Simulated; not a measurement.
## CoO: single-point calculation

- system: CoO (slab, 4 atoms in the cell)
- method: DFT, PBE, dispersion d3bj, plane waves, PAW, spin-polarised

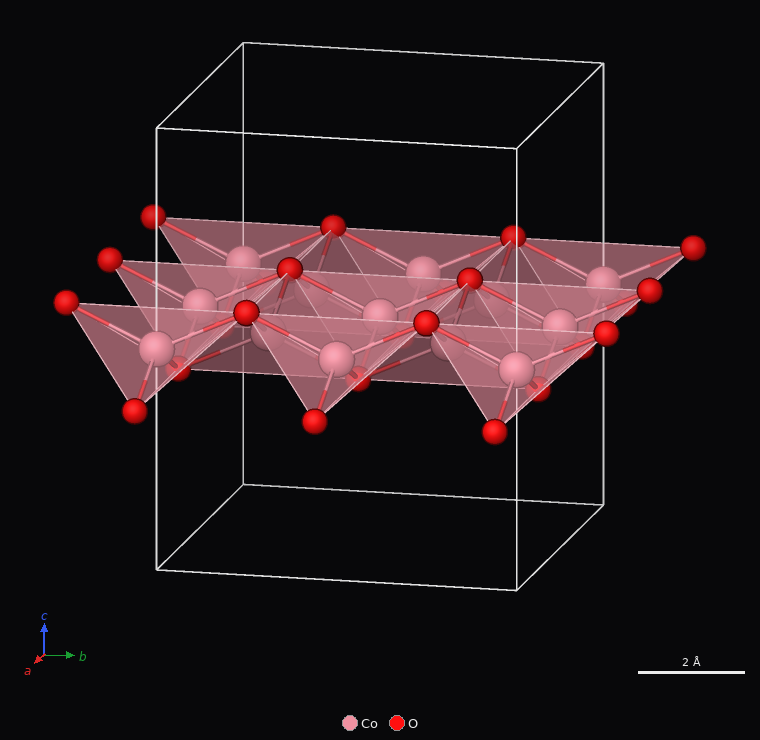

The structure (polyhedral view of the 2 × 2 repeat of the cell, with the vacuum cut short, seen slightly off an axis; polyhedra are completed across the faces of the cell). An atom can appear more than once, as a periodic image.

### Key numbers

- outcome: converged
- electrons treated: 46
- free energy: −11383.8175 eV
- Fermi energy: −5.142 eV
- gap on the k-point mesh: none (metallic)
- net moment of the cell: 5.90 μB
- integrated absolute moment: 5.94 μB
- largest force (length of the vector): 0.935 eV/Å
- hardware: 2 threads of Intel Xeon (Granite Rapids), 32 GiB of memory available, shared host
- wall time: 22 s (CPU time 43 s)
- peak memory: 0.89 GiB

### Remarks

Settings chosen away from the usual ones: accuracy set to low; scf.mixing.preconditioner set to local_kerker; basis.ecutwfc removed. These settings are looser than, or depart from, a standard set-up, so the numbers are not reference values for this system. The electronic state found may not be the lowest one. Warnings of the run: another magnetic order may lie lower; the state was not tested for a lower one. The input asks for low accuracy.

### Input
```yaml
crystal:
  lattice:
    - [3.4999799304, 0.0, 0.0]
    - [0.0, 3.4999799304, 0.0]
    - [0.0, 0.0, 30.0]
  atoms:
    - { symbol: Co, position: [0.0, 0.0, 0.5], spin: 0.99 }
    - { symbol: Co, position: [0.5, 0.5, 0.5], spin: 0.99 }
    - { symbol: O, position: [0.0, 0.5, 0.526636564] }
    - { symbol: O, position: [0.5, 0.0, 0.473363436] }
  periodic: [true, true, false]
kpoints:
  mp_grid: { grid: [12, 12, 1] }
hamiltonian:
  xc: pbe
  dispersion: d3bj
scf:
  occupations: { method: gaussian, width: 0.1 }
  mixing: { preconditioner: local_kerker }
output:
  forces: true
  eigenvalues: true
  stress: true
magnetization:
  spin_polarized: true
accuracy: low
```

Launch command:
```bash
dft run input.yaml --threads 2 --pin off --max-ram 5120MiB --backend cpu --events-out ev --progress --plain --runs-dir out
```

### What the program printed
```
Engine: dft, x86_64-unknown-linux-gnu
Pseudopotentials: kind: paw
Pseudopotential: Co, paw, valence charge 17, recommended cutoff 420 eV (normal), Co.paw
Pseudopotential: O, paw, valence charge 6, recommended cutoff 420 eV (normal), O.paw
Functional definition: PBE
  parameter kappa = 0.804
  parameter beta = 0.06672455060314922
  exchange = pbe_x(kappa = kappa, mu = beta*pi^2/3)
  correlation = pbe_c(beta = beta)
Crystal: 4 atoms, lattice volume = 367.496 Å³
Basis set: ecut = 420 eV, 7169 PW (Γ), exchange–correlation on 48×48×432 points (8 copies of the dense FFT grid, shifted against one another)
Bands: 29, of which v1, the nominal top of the filled ones, is band 23 counted from 1 (22 counted from 0)
Symmetry: 16 space group operations
Space group: P4/nmm (ITA 129), of the structure as read, at distance tolerance 7.2e-5 Å
Magnetic group: BNS 129.411 (UNI 1071), of the structure as read, at distance tolerance 7.2e-5 Å
k-points: 28 of 144
Non-local potential: Co, projectors of the file, l = 0: 3, l = 1: 2, l = 2: 3, l = 3: 1
Non-local potential: O, projectors of the file, l = 0: 2, l = 1: 2, l = 2: 1
PAW form: soft (Blöchl's): semilocal exchange-correlation on the pseudo side does not see the compensation charge
PAW one-centre angular grid: Co, 590 points (default); XC on 64 Gauss nodes
PAW one-centre angular grid: O, 110 points (default); XC on 64 Gauss nodes
Initial density: superposition of atomic densities (neutral atoms: chi_scale 0, normalization atom)
Starting moments: Σ|m| = 1.98 μB on 2 of 4 sites
Initial wavefunctions: pseudopotential atomic-orbital guess
Functional: x = pbe(κ = 0.804, μ = 0.2195149727645171), c = pbe(β = 0.06672455060314922)
spin=Collinear: local-Kerker preconditioning applied to the charge; magnetization (m = ρ↑ − ρ↓) channel mixes plain (no charge-response kernel on spin).
SCF iter   1: F=—  HF=-11385.896042 eV  |F-HF|=—  |Δ(HF+E_count)|=         —  Δρ=8.09e-2 (↑7.08e-2 ↓8.09e-2)  dr2=1.04e1  dr2_m=1.72e1  M=6.000 μB ∫|m|=6.030 μB  β_m=0.30  ethr=3.10e-3  ⟨swp⟩=12.5  Hψ=11175  notcnv=0
Mixer restart at iter 1: flushing history
SCF iter   2: F=—  HF=-11382.836595 eV  |F-HF|=—  |Δ(HF+E_count)|=    3.06e0  Δρ=5.22e-2 (↑5.22e-2 ↓4.46e-2)  dr2=1.59e0  dr2_m=7.67e0  M=5.999 μB ∫|m|=6.013 μB  β_m=0.50  ethr=3.10e-3  ⟨swp⟩=3.5  Hψ=4024  notcnv=0  defer=68
SCF iter   3: F=—  HF=-11384.399719 eV  |F-HF|=—  |Δ(HF+E_count)|=    1.56e0  Δρ=1.71e-2 (↑9.21e-3 ↓1.71e-2)  dr2=1.03e0  dr2_m=4.75e-1  M=5.970 μB ∫|m|=5.993 μB  β_m=0.51  ethr=3.10e-3  ⟨swp⟩=3.6  Hψ=4231  notcnv=0  defer=64
SCF iter   4: F=—  HF=-11384.359036 eV  |F-HF|=—  |Δ(HF+E_count)|=   4.07e-2  Δρ=1.17e-2 (↑3.89e-3 ↓1.17e-2)  dr2=1.13e0  dr2_m=1.61e-1  M=5.472 μB ∫|m|=5.503 μB  β_m=0.50  ethr=2.24e-3  ⟨swp⟩=3.2  Hψ=3427  notcnv=0  defer=66
SCF iter   5: F=—  HF=-11384.354051 eV  |F-HF|=—  |Δ(HF+E_count)|=   4.98e-3  Δρ=7.26e-3 (↑2.24e-3 ↓7.26e-3)  dr2=8.80e-1  dr2_m=5.06e-2  M=5.476 μB ∫|m|=5.509 μB  β_m=0.65  ethr=2.24e-3  ⟨swp⟩=2.3  Hψ=2324  notcnv=0  defer=66
SCF iter   6: F=—  HF=-11384.148204 eV  |F-HF|=—  |Δ(HF+E_count)|=   2.06e-1  Δρ=8.49e-3 (↑3.28e-3 ↓8.49e-3)  dr2=4.72e-1  dr2_m=9.26e-2  M=5.732 μB ∫|m|=5.769 μB  β_m=0.83  ethr=1.91e-3  ⟨swp⟩=3.3  Hψ=2848  notcnv=0  defer=66
SCF iter   7: F=—  HF=-11383.873121 eV  |F-HF|=—  |Δ(HF+E_count)|=   2.75e-1  Δρ=2.84e-3 (↑1.96e-3 ↓2.84e-3)  dr2=1.19e-1  dr2_m=3.97e-3  M=5.699 μB ∫|m|=5.741 μB  β_m=0.91  ethr=1.03e-3  ⟨swp⟩=3.2  Hψ=3122  notcnv=0  defer=68
SCF iter   8: F=—  HF=-11383.826427 eV  |F-HF|=—  |Δ(HF+E_count)|=         —  Δρ=1.71e-3 (↑1.71e-3 ↓1.22e-3)  dr2=2.58e-2  dr2_m=3.92e-4  M=5.816 μB ∫|m|=5.860 μB  β_m=0.91  ethr=2.60e-4  ⟨swp⟩=3.3  Hψ=2697  notcnv=0  defer=75
SCF iter   9: F=—  HF=-11383.819872 eV  |F-HF|=—  |Δ(HF+E_count)|=   6.56e-3  Δρ=1.06e-3 (↑1.06e-3 ↓7.29e-4)  dr2=7.11e-3  dr2_m=1.40e-4  M=5.867 μB ∫|m|=5.912 μB  β_m=0.96  ethr=5.62e-5  ⟨swp⟩=1.9  Hψ=2197  notcnv=0  defer=75
SCF iter  10: F=—  HF=-11383.817579 eV  |F-HF|=—  |Δ(HF+E_count)|=   2.29e-3  Δρ=4.63e-4 (↑2.28e-4 ↓4.63e-4)  dr2=6.47e-4  dr2_m=2.30e-4  M=5.895 μB ∫|m|=5.942 μB  β_m=0.98  ethr=1.55e-5  ⟨swp⟩=3.1  Hψ=3073  notcnv=0  defer=75
SCF iter  11: F=—  HF=-11383.817545 eV  |F-HF|=—  |Δ(HF+E_count)|=   3.35e-5  Δρ=2.75e-4 (↑5.44e-5 ↓2.75e-4)  dr2=2.59e-4  dr2_m=4.72e-5  M=5.899 μB ∫|m|=5.946 μB  β_m=0.88  ethr=1.41e-6  ⟨swp⟩=2.6  Hψ=2899  notcnv=0  defer=75
SCF iter  12: F=—  HF=-11383.817514 eV  |F-HF|=—  |Δ(HF+E_count)|=   3.07e-5  Δρ=1.01e-4 (↑1.01e-4 ↓8.90e-5)  dr2=1.04e-5  dr2_m=2.80e-5  M=5.899 μB ∫|m|=5.947 μB  β_m=0.94  ethr=5.62e-7  ⟨swp⟩=3.2  Hψ=3146  notcnv=0  defer=75
SCF iter  13: F=—  HF=-11383.817521 eV  |F-HF|=—  |Δ(HF+E_count)|=   6.56e-6  Δρ=4.04e-5 (↑1.07e-5 ↓4.04e-5)  dr2=3.54e-6  dr2_m=1.57e-6  M=5.897 μB ∫|m|=5.945 μB  β_m=0.90  ethr=2.25e-8  ⟨swp⟩=3.2  Hψ=3650  notcnv=0  defer=75
SCF iter  14: F=—  HF=-11383.817520 eV  |F-HF|=—  |Δ(HF+E_count)|=   5.06e-7  Δρ=8.25e-6 (↑8.25e-6 ↓7.02e-6)  dr2=4.72e-8  dr2_m=1.83e-7  M=5.897 μB ∫|m|=5.944 μB  β_m=0.95  ethr=7.70e-9  ⟨swp⟩=3.4  Hψ=3440  notcnv=0  defer=75
iter 15 met the thresholds in force, and the SCF goes on: an eigenvalue changes by 29.98 meV, over its tolerance of 0.50 meV (output.eigenvalues, Limitations)
SCF iter  15: F=-11383.817521 eV  HF=-11383.817520 eV  |F-HF|=1.29e-7  |Δ(HF+E_count)|=   2.30e-8  Δρ=1.30e-6 (↑1.21e-6 ↓1.30e-6)  dr2=9.74e-9  dr2_m=2.45e-9  M=5.897 μB ∫|m|=5.944 μB  β_m=0.94  ethr=1.03e-10  ⟨swp⟩=14.0  Hψ=11118  notcnv=0
iter 16 met the thresholds in force, and the SCF goes on: an eigenvalue changes by 2.21 meV, over its tolerance of 0.50 meV (output.eigenvalues, Limitations)
SCF iter  16: F=-11383.817521 eV  HF=-11383.817521 eV  |F-HF|=1.72e-9  |Δ(HF+E_count)|=   1.31e-7  Δρ=3.62e-7 (↑2.30e-7 ↓3.62e-7)  dr2=1.85e-10  dr2_m=1.82e-10  M=5.897 μB ∫|m|=5.944 μB  β_m=1.00  ethr=2.12e-11  ⟨swp⟩=8.6  Hψ=6808  notcnv=0
Mixer restart at iter 16: flushing history
SCF iter  17: F=-11383.817521 eV  HF=-11383.817521 eV  |F-HF|=1.35e-10  |Δ(HF+E_count)|=   1.98e-9  Δρ=3.25e-7 (↑1.71e-7 ↓3.25e-7)  dr2=4.02e-10  dr2_m=1.08e-10  M=5.897 μB ∫|m|=5.944 μB  ethr=1.00e-12  ⟨swp⟩=3.2  Hψ=5756  notcnv=0
SCF 1 converged in 17 iterations: F = -11383.817521 eV  dr2 = 4.02e-10
  greatest PAW one-centre occupation: 1.003 electrons in one spin orbital (limit 2), on the Co atom at site 1 (counted from 0), in its partial waves of l = 1
```

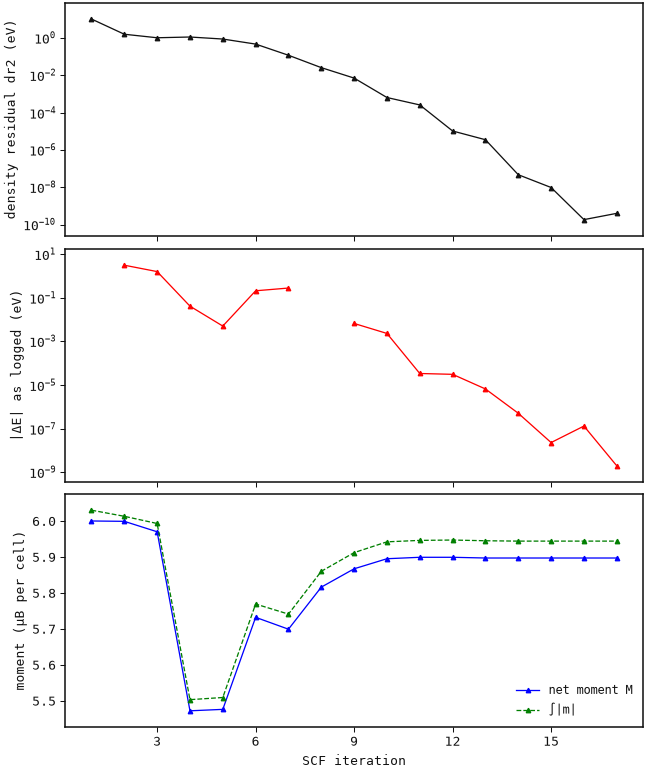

Convergence of the self-consistent field: density residual dr2, size of the energy change and magnetic moment against the SCF iteration. The residual comes down, with one marked jump up, by a factor of about 2, at step 17. The net moment goes from 6.0 to 5.9 μB per cell.

```
WARN: an SCF from antiferromagnetic starting moments (-2.41, 2.41, 0.00, 0.00 Bohr magnetons, atom by atom) was not made, by what the run has read of turns of its moments that order reads lower: the deck asks for what bars it, or types moments that do (magnetization.spin_polarized, in the input reference, names some of the keys), or the run goes by scf.lower_state_search: light, the default, which as a rule tries one only behind a close that has lost an order of both signs, or on which an open d or half-filled 4f shell of a PAW file has lost a moment that was set nearer to Hund's than to what is left; or, under a Hubbard U, one that names an f shell that the input leaves bare beside given moments, or a larger moment for a shell of low spin that is given one. standard, with a start from the atoms, tries one behind each close (in a relaxation, ahead of its steps or at their end). To set out from that order, type those moments (crystal.atoms[].spin; where shells were raised to Hund's moment, beside crystal.symmetry.detect: false) under scf.lower_state_search: light. The bands of the close that named these starting moments, or of the one ahead of a search that led to it (under cold or Methfessel-Paxton smearing those of the Gaussian ahead of it) read a cost of -248.51 meV for the turn to them, carried on from a small turn (-248.51 by the pairs of d shells alone)
SCF converged after 17 iterations
an eigenvalue changed by more than its tolerance at an iteration that met the thresholds in force, so the SCF went on 2 times, its first undamped step at iteration 16: the last check found none over its tolerance
Magnetization: 5.8973 μB (25.9486 up, 20.0514 down)
Absolute magnetization: 5.9444 μB (∫|ρ↑−ρ↓|, with the PAW one-centre terms)
Spin contamination: 0.0215 ħ² per cell (⟨S²⟩ above its minimum at these occupations)
Per-site moments (μB) at R_I (Å): [(2.313900293295202, 0.7935690358688874), (2.313900293295202, 0.7935690358688874), (0.42580853894287884, 0.7935690358688877), (0.42580853894287946, 0.7935690358688874)]
Free energy (F): -11383.817521 eV
Harris-Foulkes:  -11383.817521 eV  (|F-HF|=1.35e-10)
Internal energy: -11383.788040 eV  (E = F + TS)
E sigma→0 (E₀):  -11383.802780 eV
Entropy (-TS):   -0.029481 eV (-7.370 meV/atom)
Fermi energy:    -5.142262 eV
--- Per-component energies (eV) ---
  E_band       = -1493.877176
  E_kinetic    = 1244.607028
  E_local      = -113922.012826  (includes V_loc(G=0)·N_el)
  E_nonlocal   = 1024.947634
  E_hartree    = 55903.223364
  E_xc         = -459.430897
  E_vxc        = -590.476798  (∫ρ·V_xc dr)
  E_paw        = -3353.188874  (= ΣΔE_a)
  E_vpaw       = -1057.395659  (= ΣTr[D̂ρ^β])
  E_aug_tail   = 0.005162  (compensation charges beyond the density's cutoff)
  E_ewald      = 48178.451265
  E_disp       = -0.389896  (pairwise vdW)
  E_smearing   = -0.029481  (= −TS)
  E_closure    = 0.000000  (closes the sum)
  Σ components = -11383.817521   (vs F -11383.817521, Δ=0.00e0)
--- Forces (eV/Å), atoms counted from 1 ---
  atom   1  Co     0.00000000     0.00000000     0.00000000
  atom   2  Co     0.00000000     0.00000000    -0.00000000
  atom   3  O      0.00000000     0.00000000     0.93522686
  atom   4  O      0.00000000     0.00000000    -0.93522686
  max |Σ_I F_I| component: 1.11e-16 eV/Å
--- 2D stress c σ (N/m, compression-positive) ---
        7.053102       0.000000       0.000000
        0.000000       7.053102       0.000000
        0.000000       0.000000       0.000000
  P = ½ c Tr σ = 7.0531 N/m
--- Band table (eV; the first three rows and the last of 56) ---
  k-point 0 ↑: bands = ["-102.0590", "-102.0183", "-65.5476", "-65.5476", "-65.3837", "-65.3837", "-65.0848", "-65.0463", "-25.5054", "-24.7459", "-11.6621", "-11.6174", "-11.6174", "-11.3937", "-11.2125", "-11.2125", "-9.9744", "-7.5194", "-7.3314", "-6.9885", "-6.9885", "-6.5727", "-6.5580", "-5.5031", "-5.5031", "-5.1596", "-3.5699", "-1.3782", "-0.0381"]
  k-point 1 ↑: bands = ["-102.0583", "-102.0190", "-65.5451", "-65.5448", "-65.3868", "-65.3865", "-65.0841", "-65.0470", "-25.4790", "-24.7442", "-11.7810", "-11.6468", "-11.6317", "-11.2340", "-11.2242", "-11.2189", "-9.9151", "-7.5962", "-7.3492", "-7.0994", "-7.0924", "-6.5703", "-6.4827", "-5.5280", "-5.5066", "-5.1601", "-3.4270", "-1.2916", "0.0461"]
  k-point 2 ↑: bands = ["-102.0563", "-102.0210", "-65.5378", "-65.5366", "-65.3959", "-65.3947", "-65.0821", "-65.0488", "-25.4040", "-24.7420", "-11.9929", "-11.6648", "-11.6141", "-11.2940", "-11.2548", "-10.9720", "-9.7488", "-7.8008", "-7.4038", "-7.3467", "-7.3053", "-6.6164", "-6.3150", "-5.5785", "-5.5186", "-5.1887", "-3.0276", "-1.0466", "0.2979"]
  k-point 27 ↓: bands = ["-99.1106", "-99.1106", "-62.6514", "-62.6514", "-62.4161", "-62.4161", "-62.3775", "-62.3775", "-23.9283", "-23.9283", "-12.2860", "-12.2860", "-10.3307", "-10.3307", "-9.0475", "-9.0475", "-6.0838", "-6.0838", "-6.0560", "-6.0560", "-4.7942", "-4.7942", "-4.3036", "-4.3036", "-4.0978", "-4.0978", "1.8476", "1.8476", "4.1693"]
```
